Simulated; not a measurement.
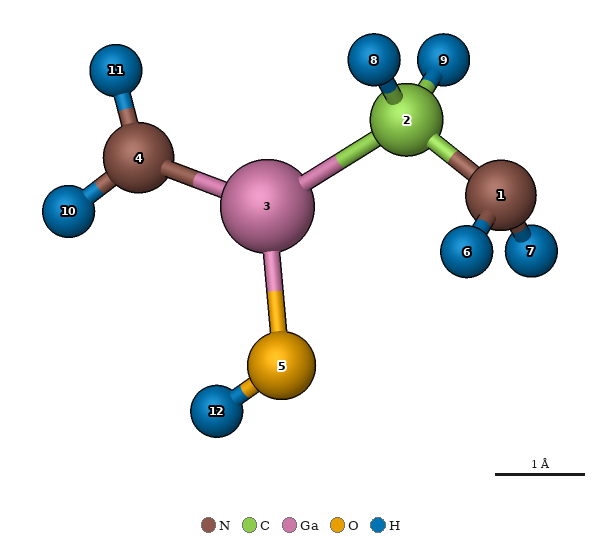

The input geometry (ball-and-stick view, seen at a tilt; atoms are numbered from 1 in the order of the input). Sticks mark near contacts. Bond lengths as drawn: C–Ga 2.01 Å, C–H 1.11 Å, C–N 1.46 Å, Ga–N 1.84 Å, Ga–O 1.82 Å, H–N 1.02 to 1.03 Å and H–O 0.97 Å.

# Molecular dynamics, with input and output: CH$_{7}$GaN$_{2}$O (part 1 of 5)

CH$_{7}$GaN$_{2}$O, computed with RKS PBE/def2-SVP.

It belongs to a series of runs on one base structure; here: dynamics from the start. Figures and captions count atoms from 1; the log counts them from 0 in places.

Log:
```
Engine: dft, aarch64-unknown-linux-gnu
Functional definition: PBE
  parameter kappa = 0.804
  parameter beta = 0.06672455060314922
  exchange = pbe_x(kappa = kappa, mu = beta*pi^2/3)
  correlation = pbe_c(beta = beta)
these checks for a lower state are left out or cut short: stability, starts, cluster_reference, orbital_swaps, neighbouring_geometries, increment
1406 factors; their error is unknown
mean field evaluation 1: about -58507.8497 eV, gradient 1.1e2 eV
mean field evaluation 2: about -58428.4288 eV, gradient 2.1e2 eV
mean field evaluation 4: about -58529.2290 eV, gradient 2.5e1 eV
mean field evaluation 8: about -58530.5866 eV, gradient 3.3e-1 eV
mean field evaluation 16: about -58530.5192 eV, gradient 1.7e-4 eV
mean field -58530.51924816 eV, -2150.9569089590 hartree, gradient 4.8e-6 eV, S^2 0.000000; 0 other end points of the search recorded, 0 dependent functions left out
the calculation of the forces begins
reference -58530.51929041 eV, -2150.9569105117 hartree; 33, 33 occupied and 90, 90 virtual orbitals, 1406 factors
md step     0: t =     0.00 fs  T =  2000.0 K (target 2000.0 K)  F+E_penalty+E_count = -58530.51924816 eV  E_kin = 2.585200 eV  conserved = -58527.93404818 eV  (20 SCF iters)
these checks for a lower state are left out or cut short: stability, starts, cluster_reference, orbital_swaps, neighbouring_geometries, increment
1406 factors; their error is unknown
mean field -58530.44914861 eV, -2150.9543328479 hartree, gradient 2.6e-6 eV, S^2 0.000000; 0 other end points of the search recorded, 0 dependent functions left out
the calculation of the forces begins
reference -58530.44919092 eV, -2150.9543344030 hartree; 33, 33 occupied and 90, 90 virtual orbitals, 1406 factors
md step     1: t =     0.50 fs  T =  1946.7 K (target 2000.0 K)  F+E_penalty+E_count = -58530.44914861 eV  E_kin = 2.516251 eV  conserved = -58527.93289764 eV  (21 SCF iters)
[... from here on the SCF iterations and repeated set-up lines of each step are left out, up to the last step ...]
md step     2: t =     1.00 fs  T =  1804.5 K (target 2000.0 K)  F+E_penalty+E_count = -58530.26085509 eV  E_kin = 2.332543 eV  conserved = -58527.92831713 eV  (21 SCF iters)
md step     3: t =     1.50 fs  T =  1627.1 K (target 2000.0 K)  F+E_penalty+E_count = -58530.02559027 eV  E_kin = 2.103238 eV  conserved = -58527.92237207 eV  (21 SCF iters)
md step     4: t =     2.00 fs  T =  1480.5 K (target 2000.0 K)  F+E_penalty+E_count = -58529.83258032 eV  E_kin = 1.913652 eV  conserved = -58527.91897967 eV  (21 SCF iters)
md step     5: t =     2.50 fs  T =  1402.3 K (target 2000.0 K)  F+E_penalty+E_count = -58529.73275869 eV  E_kin = 1.812635 eV  conserved = -58527.92022866 eV  (21 SCF iters)
md step     6: t =     3.00 fs  T =  1381.1 K (target 2000.0 K)  F+E_penalty+E_count = -58529.70917319 eV  E_kin = 1.785260 eV  conserved = -58527.92409640 eV  (21 SCF iters)
md step     7: t =     3.50 fs  T =  1374.7 K (target 2000.0 K)  F+E_penalty+E_count = -58529.70397554 eV  E_kin = 1.776937 eV  conserved = -58527.92732643 eV  (21 SCF iters)
md step     8: t =     4.00 fs  T =  1343.8 K (target 2000.0 K)  F+E_penalty+E_count = -58529.66513260 eV  E_kin = 1.736952 eV  conserved = -58527.92859985 eV  (21 SCF iters)
md step     9: t =     4.50 fs  T =  1269.4 K (target 2000.0 K)  F+E_penalty+E_count = -58529.56859653 eV  E_kin = 1.640826 eV  conserved = -58527.92834386 eV  (21 SCF iters)
md step    10: t =     5.00 fs  T =  1151.4 K (target 2000.0 K)  F+E_penalty+E_count = -58529.41486876 eV  E_kin = 1.488352 eV  conserved = -58527.92726098 eV  (21 SCF iters)
md step    11: t =     5.50 fs  T =  1001.8 K (target 2000.0 K)  F+E_penalty+E_count = -58529.21960600 eV  E_kin = 1.294944 eV  conserved = -58527.92558822 eV  (21 SCF iters)
md step    12: t =     6.00 fs  T =   841.3 K (target 2000.0 K)  F+E_penalty+E_count = -58529.00959005 eV  E_kin = 1.087431 eV  conserved = -58527.92327016 eV  (22 SCF iters)
md step    13: t =     6.50 fs  T =   698.5 K (target 2000.0 K)  F+E_penalty+E_count = -58528.82215692 eV  E_kin = 0.902852 eV  conserved = -58527.92059968 eV  (22 SCF iters)
md step    14: t =     7.00 fs  T =   605.1 K (target 2000.0 K)  F+E_penalty+E_count = -58528.69924403 eV  E_kin = 0.782090 eV  conserved = -58527.91863111 eV  (22 SCF iters)
md step    15: t =     7.50 fs  T =   583.3 K (target 2000.0 K)  F+E_penalty+E_count = -58528.67094180 eV  E_kin = 0.753996 eV  conserved = -58527.91861696 eV  (21 SCF iters)
md step    16: t =     8.00 fs  T =   633.0 K (target 2000.0 K)  F+E_penalty+E_count = -58528.73717033 eV  E_kin = 0.818246 eV  conserved = -58527.92082148 eV  (22 SCF iters)
md step    17: t =     8.50 fs  T =   728.7 K (target 2000.0 K)  F+E_penalty+E_count = -58528.86393597 eV  E_kin = 0.941864 eV  conserved = -58527.92425313 eV  (21 SCF iters)
md step    18: t =     9.00 fs  T =   830.1 K (target 2000.0 K)  F+E_penalty+E_count = -58528.99806896 eV  E_kin = 1.073030 eV  conserved = -58527.92757631 eV  (21 SCF iters)
md step    19: t =     9.50 fs  T =   898.5 K (target 2000.0 K)  F+E_penalty+E_count = -58529.08819202 eV  E_kin = 1.161400 eV  conserved = -58527.92975841 eV  (21 SCF iters)
md step    20: t =    10.00 fs  T =   909.6 K (target 2000.0 K)  F+E_penalty+E_count = -58529.10214781 eV  E_kin = 1.175714 eV  conserved = -58527.92987976 eV  (21 SCF iters)
md step    21: t =    10.50 fs  T =   865.2 K (target 2000.0 K)  F+E_penalty+E_count = -58529.04163863 eV  E_kin = 1.118388 eV  conserved = -58527.92719969 eV  (21 SCF iters)
md step    22: t =    11.00 fs  T =   799.4 K (target 2000.0 K)  F+E_penalty+E_count = -58528.95127532 eV  E_kin = 1.033291 eV  conserved = -58527.92243574 eV  (21 SCF iters)
md step    23: t =    11.50 fs  T =   766.3 K (target 2000.0 K)  F+E_penalty+E_count = -58528.90435675 eV  E_kin = 0.990545 eV  conserved = -58527.91876638 eV  (22 SCF iters)
md step    24: t =    12.00 fs  T =   805.8 K (target 2000.0 K)  F+E_penalty+E_count = -58528.95545064 eV  E_kin = 1.041602 eV  conserved = -58527.91934056 eV  (22 SCF iters)
md step    25: t =    12.50 fs  T =   912.2 K (target 2000.0 K)  F+E_penalty+E_count = -58529.09643600 eV  E_kin = 1.179145 eV  conserved = -58527.92340293 eV  (21 SCF iters)
md step    26: t =    13.00 fs  T =  1041.3 K (target 2000.0 K)  F+E_penalty+E_count = -58529.26659299 eV  E_kin = 1.345968 eV  conserved = -58527.92747722 eV  (21 SCF iters)
md step    27: t =    13.50 fs  T =  1144.8 K (target 2000.0 K)  F+E_penalty+E_count = -58529.40153680 eV  E_kin = 1.479774 eV  conserved = -58527.92947790 eV  (22 SCF iters)
md step    28: t =    14.00 fs  T =  1195.3 K (target 2000.0 K)  F+E_penalty+E_count = -58529.46597381 eV  E_kin = 1.545086 eV  conserved = -58527.92955928 eV  (22 SCF iters)
md step    29: t =    14.50 fs  T =  1188.4 K (target 2000.0 K)  F+E_penalty+E_count = -58529.45489859 eV  E_kin = 1.536103 eV  conserved = -58527.92847231 eV  (22 SCF iters)
md step    30: t =    15.00 fs  T =  1135.6 K (target 2000.0 K)  F+E_penalty+E_count = -58529.38378233 eV  E_kin = 1.467924 eV  conserved = -58527.92654701 eV  (22 SCF iters)
md step    31: t =    15.50 fs  T =  1060.3 K (target 2000.0 K)  F+E_penalty+E_count = -58529.28277876 eV  E_kin = 1.370517 eV  conserved = -58527.92393866 eV  (22 SCF iters)
md step    32: t =    16.00 fs  T =   993.3 K (target 2000.0 K)  F+E_penalty+E_count = -58529.19263233 eV  E_kin = 1.283960 eV  conserved = -58527.92130399 eV  (21 SCF iters)
md step    33: t =    16.50 fs  T =   964.9 K (target 2000.0 K)  F+E_penalty+E_count = -58529.15357106 eV  E_kin = 1.247270 eV  conserved = -58527.91987667 eV  (22 SCF iters)
md step    34: t =    17.00 fs  T =   991.1 K (target 2000.0 K)  F+E_penalty+E_count = -58529.18701251 eV  E_kin = 1.281059 eV  conserved = -58527.92050521 eV  (21 SCF iters)
md step    35: t =    17.50 fs  T =  1064.8 K (target 2000.0 K)  F+E_penalty+E_count = -58529.28354648 eV  E_kin = 1.376388 eV  conserved = -58527.92277006 eV  (22 SCF iters)
md step    36: t =    18.00 fs  T =  1160.7 K (target 2000.0 K)  F+E_penalty+E_count = -58529.40895771 eV  E_kin = 1.500295 eV  conserved = -58527.92545618 eV  (22 SCF iters)
md step    37: t =    18.50 fs  T =  1247.5 K (target 2000.0 K)  F+E_penalty+E_count = -58529.52201571 eV  E_kin = 1.612497 eV  conserved = -58527.92762522 eV  (22 SCF iters)
md step    38: t =    19.00 fs  T =  1299.7 K (target 2000.0 K)  F+E_penalty+E_count = -58529.58932559 eV  E_kin = 1.679980 eV  conserved = -58527.92887325 eV  (22 SCF iters)
md step    39: t =    19.50 fs  T =  1303.6 K (target 2000.0 K)  F+E_penalty+E_count = -58529.59285248 eV  E_kin = 1.685020 eV  conserved = -58527.92884318 eV  (22 SCF iters)
md step    40: t =    20.00 fs  T =  1262.1 K (target 2000.0 K)  F+E_penalty+E_count = -58529.53595166 eV  E_kin = 1.631450 eV  conserved = -58527.92700387 eV  (22 SCF iters)
md step    41: t =    20.50 fs  T =  1199.6 K (target 2000.0 K)  F+E_penalty+E_count = -58529.45010496 eV  E_kin = 1.550659 eV  conserved = -58527.92341070 eV  (22 SCF iters)
md step    42: t =    21.00 fs  T =  1158.1 K (target 2008.0 K)  F+E_penalty+E_count = -58529.39141311 eV  E_kin = 1.496937 eV  conserved = -58527.91987323 eV  (22 SCF iters)
md step    43: t =    21.50 fs  T =  1175.9 K (target 2024.0 K)  F+E_penalty+E_count = -58529.41244652 eV  E_kin = 1.520029 eV  conserved = -58527.91926538 eV  (21 SCF iters)
md step    44: t =    22.00 fs  T =  1259.2 K (target 2040.0 K)  F+E_penalty+E_count = -58529.52168703 eV  E_kin = 1.627692 eV  conserved = -58527.92239154 eV  (21 SCF iters)
md step    45: t =    22.50 fs  T =  1373.9 K (target 2056.0 K)  F+E_penalty+E_count = -58529.67264250 eV  E_kin = 1.775912 eV  conserved = -58527.92683656 eV  (21 SCF iters)
md step    46: t =    23.00 fs  T =  1469.5 K (target 2072.0 K)  F+E_penalty+E_count = -58529.79736360 eV  E_kin = 1.899519 eV  conserved = -58527.92982866 eV  (21 SCF iters)
md step    47: t =    23.50 fs  T =  1509.1 K (target 2088.0 K)  F+E_penalty+E_count = -58529.84718747 eV  E_kin = 1.950706 eV  conserved = -58527.93046372 eV  (21 SCF iters)
md step    48: t =    24.00 fs  T =  1482.2 K (target 2104.0 K)  F+E_penalty+E_count = -58529.80900471 eV  E_kin = 1.915932 eV  conserved = -58527.92909048 eV  (21 SCF iters)
md step    49: t =    24.50 fs  T =  1403.2 K (target 2120.0 K)  F+E_penalty+E_count = -58529.70210706 eV  E_kin = 1.813798 eV  conserved = -58527.92632086 eV  (21 SCF iters)
md step    50: t =    25.00 fs  T =  1303.8 K (target 2136.0 K)  F+E_penalty+E_count = -58529.56851033 eV  E_kin = 1.685295 eV  conserved = -58527.92312978 eV  (21 SCF iters)
md step    51: t =    25.50 fs  T =  1220.4 K (target 2152.0 K)  F+E_penalty+E_count = -58529.45684099 eV  E_kin = 1.577552 eV  conserved = -58527.92101152 eV  (21 SCF iters)
md step    52: t =    26.00 fs  T =  1177.5 K (target 2168.0 K)  F+E_penalty+E_count = -58529.39960236 eV  E_kin = 1.522085 eV  conserved = -58527.92099268 eV  (21 SCF iters)
md step    53: t =    26.50 fs  T =  1176.5 K (target 2184.0 K)  F+E_penalty+E_count = -58529.39805395 eV  E_kin = 1.520696 eV  conserved = -58527.92259128 eV  (22 SCF iters)
md step    54: t =    27.00 fs  T =  1200.1 K (target 2200.0 K)  F+E_penalty+E_count = -58529.42859406 eV  E_kin = 1.551196 eV  conserved = -58527.92444376 eV  (23 SCF iters)
md step    55: t =    27.50 fs  T =  1226.6 K (target 2216.0 K)  F+E_penalty+E_count = -58529.46231271 eV  E_kin = 1.585562 eV  conserved = -58527.92568528 eV  (23 SCF iters)
md step    56: t =    28.00 fs  T =  1240.3 K (target 2232.0 K)  F+E_penalty+E_count = -58529.47864166 eV  E_kin = 1.603222 eV  conserved = -58527.92631204 eV  (23 SCF iters)
md step    57: t =    28.50 fs  T =  1232.5 K (target 2248.0 K)  F+E_penalty+E_count = -58529.46684985 eV  E_kin = 1.593093 eV  conserved = -58527.92664935 eV  (23 SCF iters)
md step    58: t =    29.00 fs  T =  1199.3 K (target 2264.0 K)  F+E_penalty+E_count = -58529.42216277 eV  E_kin = 1.550237 eV  conserved = -58527.92682457 eV  (23 SCF iters)
md step    59: t =    29.50 fs  T =  1140.7 K (target 2280.0 K)  F+E_penalty+E_count = -58529.34421270 eV  E_kin = 1.474493 eV  conserved = -58527.92658643 eV  (22 SCF iters)
md step    60: t =    30.00 fs  T =  1063.0 K (target 2296.0 K)  F+E_penalty+E_count = -58529.24066018 eV  E_kin = 1.373984 eV  conserved = -58527.92543475 eV  (21 SCF iters)
md step    61: t =    30.50 fs  T =   983.3 K (target 2312.0 K)  F+E_penalty+E_count = -58529.13369840 eV  E_kin = 1.271075 eV  conserved = -58527.92317598 eV  (21 SCF iters)
md step    62: t =    31.00 fs  T =   929.9 K (target 2328.0 K)  F+E_penalty+E_count = -58529.06063540 eV  E_kin = 1.201971 eV  conserved = -58527.92093206 eV  (21 SCF iters)
md step    63: t =    31.50 fs  T =   926.8 K (target 2344.0 K)  F+E_penalty+E_count = -58529.05520241 eV  E_kin = 1.198041 eV  conserved = -58527.92113241 eV  (21 SCF iters)
md step    64: t =    32.00 fs  T =   970.2 K (target 2360.0 K)  F+E_penalty+E_count = -58529.11309282 eV  E_kin = 1.254081 eV  conserved = -58527.92476227 eV  (22 SCF iters)
md step    65: t =    32.50 fs  T =  1020.1 K (target 2376.0 K)  F+E_penalty+E_count = -58529.18014120 eV  E_kin = 1.318611 eV  conserved = -58527.92918830 eV  (22 SCF iters)
md step    66: t =    33.00 fs  T =  1028.3 K (target 2392.0 K)  F+E_penalty+E_count = -58529.19029503 eV  E_kin = 1.329185 eV  conserved = -58527.93077176 eV  (22 SCF iters)
md step    67: t =    33.50 fs  T =   975.6 K (target 2408.0 K)  F+E_penalty+E_count = -58529.11799475 eV  E_kin = 1.261110 eV  conserved = -58527.92854563 eV  (22 SCF iters)
md step    68: t =    34.00 fs  T =   883.9 K (target 2424.0 K)  F+E_penalty+E_count = -58528.99350740 eV  E_kin = 1.142510 eV  conserved = -58527.92455232 eV  (22 SCF iters)
md step    69: t =    34.50 fs  T =   795.1 K (target 2440.0 K)  F+E_penalty+E_count = -58528.87409594 eV  E_kin = 1.027746 eV  conserved = -58527.92165194 eV  (21 SCF iters)
md step    70: t =    35.00 fs  T =   741.1 K (target 2456.0 K)  F+E_penalty+E_count = -58528.80217888 eV  E_kin = 0.957971 eV  conserved = -58527.92114395 eV  (22 SCF iters)
md step    71: t =    35.50 fs  T =   728.3 K (target 2472.0 K)  F+E_penalty+E_count = -58528.78513276 eV  E_kin = 0.941353 eV  conserved = -58527.92231348 eV  (22 SCF iters)
md step    72: t =    36.00 fs  T =   743.2 K (target 2488.0 K)  F+E_penalty+E_count = -58528.80436607 eV  E_kin = 0.960724 eV  conserved = -58527.92381302 eV  (23 SCF iters)
md step    73: t =    36.50 fs  T =   767.6 K (target 2504.0 K)  F+E_penalty+E_count = -58528.83514026 eV  E_kin = 0.992221 eV  conserved = -58527.92480738 eV  (23 SCF iters)
md step    74: t =    37.00 fs  T =   788.0 K (target 2520.0 K)  F+E_penalty+E_count = -58528.86001426 eV  E_kin = 1.018620 eV  conserved = -58527.92508755 eV  (23 SCF iters)
md step    75: t =    37.50 fs  T =   799.8 K (target 2536.0 K)  F+E_penalty+E_count = -58528.87295477 eV  E_kin = 1.033761 eV  conserved = -58527.92476750 eV  (22 SCF iters)
md step    76: t =    38.00 fs  T =   805.7 K (target 2552.0 K)  F+E_penalty+E_count = -58528.87802729 eV  E_kin = 1.041466 eV  conserved = -58527.92407453 eV  (22 SCF iters)
md step    77: t =    38.50 fs  T =   813.9 K (target 2568.0 K)  F+E_penalty+E_count = -58528.88584158 eV  E_kin = 1.052012 eV  conserved = -58527.92333872 eV  (22 SCF iters)
md step    78: t =    39.00 fs  T =   832.9 K (target 2584.0 K)  F+E_penalty+E_count = -58528.90809341 eV  E_kin = 1.076576 eV  conserved = -58527.92309480 eV  (22 SCF iters)
md step    79: t =    39.50 fs  T =   865.7 K (target 2600.0 K)  F+E_penalty+E_count = -58528.94925269 eV  E_kin = 1.119057 eV  conserved = -58527.92394657 eV  (22 SCF iters)
md step    80: t =    40.00 fs  T =   903.8 K (target 2616.0 K)  F+E_penalty+E_count = -58528.99808277 eV  E_kin = 1.168231 eV  conserved = -58527.92590851 eV  (22 SCF iters)
md step    81: t =    40.50 fs  T =   927.9 K (target 2632.0 K)  F+E_penalty+E_count = -58529.02857947 eV  E_kin = 1.199342 eV  conserved = -58527.92772270 eV  (22 SCF iters)
md step    82: t =    41.00 fs  T =   922.6 K (target 2648.0 K)  F+E_penalty+E_count = -58529.01892897 eV  E_kin = 1.192492 eV  conserved = -58527.92741822 eV  (22 SCF iters)
md step    83: t =    41.50 fs  T =   895.6 K (target 2664.0 K)  F+E_penalty+E_count = -58528.97866449 eV  E_kin = 1.157589 eV  conserved = -58527.92455057 eV  (22 SCF iters)
md step    84: t =    42.00 fs  T =   879.4 K (target 2680.0 K)  F+E_penalty+E_count = -58528.95242735 eV  E_kin = 1.136720 eV  conserved = -58527.92165855 eV  (21 SCF iters)
md step    85: t =    42.50 fs  T =   905.0 K (target 2696.0 K)  F+E_penalty+E_count = -58528.98298754 eV  E_kin = 1.169800 eV  conserved = -58527.92167030 eV  (21 SCF iters)
md step    86: t =    43.00 fs  T =   972.4 K (target 2712.0 K)  F+E_penalty+E_count = -58529.07009905 eV  E_kin = 1.256945 eV  conserved = -58527.92434522 eV  (21 SCF iters)
md step    87: t =    43.50 fs  T =  1051.9 K (target 2728.0 K)  F+E_penalty+E_count = -58529.17274677 eV  E_kin = 1.359672 eV  conserved = -58527.92723117 eV  (21 SCF iters)
md step    88: t =    44.00 fs  T =  1108.7 K (target 2744.0 K)  F+E_penalty+E_count = -58529.24421371 eV  E_kin = 1.433086 eV  conserved = -58527.92849697 eV  (21 SCF iters)
md step    89: t =    44.50 fs  T =  1124.7 K (target 2760.0 K)  F+E_penalty+E_count = -58529.26089287 eV  E_kin = 1.453823 eV  conserved = -58527.92780743 eV  (21 SCF iters)
md step    90: t =    45.00 fs  T =  1104.3 K (target 2776.0 K)  F+E_penalty+E_count = -58529.22921236 eV  E_kin = 1.427471 eV  conserved = -58527.92588808 eV  (21 SCF iters)
md step    91: t =    45.50 fs  T =  1067.1 K (target 2792.0 K)  F+E_penalty+E_count = -58529.17565093 eV  E_kin = 1.379340 eV  conserved = -58527.92382462 eV  (21 SCF iters)
md step    92: t =    46.00 fs  T =  1035.7 K (target 2808.0 K)  F+E_penalty+E_count = -58529.13043118 eV  E_kin = 1.338794 eV  conserved = -58527.92245844 eV  (21 SCF iters)
md step    93: t =    46.50 fs  T =  1026.2 K (target 2824.0 K)  F+E_penalty+E_count = -58529.11442186 eV  E_kin = 1.326495 eV  conserved = -58527.92203800 eV  (22 SCF iters)
md step    94: t =    47.00 fs  T =  1044.5 K (target 2840.0 K)  F+E_penalty+E_count = -58529.13482274 eV  E_kin = 1.350072 eV  conserved = -58527.92221178 eV  (22 SCF iters)
md step    95: t =    47.50 fs  T =  1089.6 K (target 2856.0 K)  F+E_penalty+E_count = -58529.18980610 eV  E_kin = 1.408362 eV  conserved = -58527.92240574 eV  (21 SCF iters)
md step    96: t =    48.00 fs  T =  1159.5 K (target 2872.0 K)  F+E_penalty+E_count = -58529.27650260 eV  E_kin = 1.498816 eV  conserved = -58527.92238723 eV  (21 SCF iters)
md step    97: t =    48.50 fs  T =  1253.6 K (target 2888.0 K)  F+E_penalty+E_count = -58529.39417975 eV  E_kin = 1.620378 eV  conserved = -58527.92256580 eV  (22 SCF iters)
md step    98: t =    49.00 fs  T =  1367.7 K (target 2904.0 K)  F+E_penalty+E_count = -58529.53835016 eV  E_kin = 1.767868 eV  conserved = -58527.92371246 eV  (22 SCF iters)
md step    99: t =    49.50 fs  T =  1487.0 K (target 2920.0 K)  F+E_penalty+E_count = -58529.69012825 eV  E_kin = 1.922106 eV  conserved = -58527.92617175 eV  (21 SCF iters)
md step   100: t =    50.00 fs  T =  1583.4 K (target 2936.0 K)  F+E_penalty+E_count = -58529.81230712 eV  E_kin = 2.046653 eV  conserved = -58527.92914900 eV  (21 SCF iters)
md step   101: t =    50.50 fs  T =  1625.1 K (target 2952.0 K)  F+E_penalty+E_count = -58529.86223939 eV  E_kin = 2.100653 eV  conserved = -58527.93072065 eV  (21 SCF iters)
md step   102: t =    51.00 fs  T =  1598.8 K (target 2968.0 K)  F+E_penalty+E_count = -58529.82062420 eV  E_kin = 2.066565 eV  conserved = -58527.92891421 eV  (21 SCF iters)
```

The PBE/def2-SVP dynamics run behind this (12 atoms in its input) needed 4 min of wall time on 4 threads of Arm Neoverse N1, with a peak memory of 0.17 GiB. The command was `dft run input.yaml --threads 4 --pin off --max-ram 5120MiB --backend cpu --events-out ev --progress --plain --runs-dir out`. The host was shared, so the time is rough. The program was a development build.
